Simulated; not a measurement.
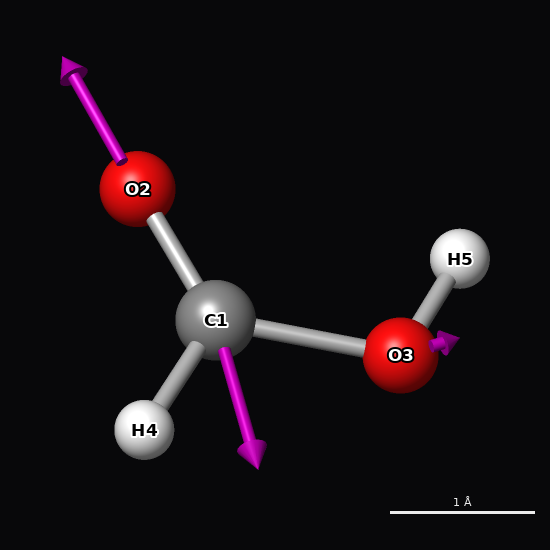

Arrows show the forces on the atoms, 0.07 Å of arrow for 1 eV/Å; forces under a tenth of the largest aren't drawn. State: neutral, triplet. Level of theory: UHF/def2-SVP.

Which bond do the forces act along most?

C1–O2, now 1.176 Å: the forces push its atoms apart, so a first step downhill lengthens it.

List the force components in the frame of the picture (x right, y up, z towards the viewer), in eV/Å.

| atom | Fx | Fy | Fz |
| --- | --- | --- | --- |
| C1 | 3.39 | −11.93 | 7.22 |
| O2 | −5.99 | 10.59 | −5.83 |
| O3 | 2.87 | 0.85 | −1.12 |
| H4 | −0.52 | 0.84 | −0.45 |
| H5 | 0.25 | −0.35 | 0.18 |

The spin state was imposed, and no run here compares it with a lower spin, which may lie lower.
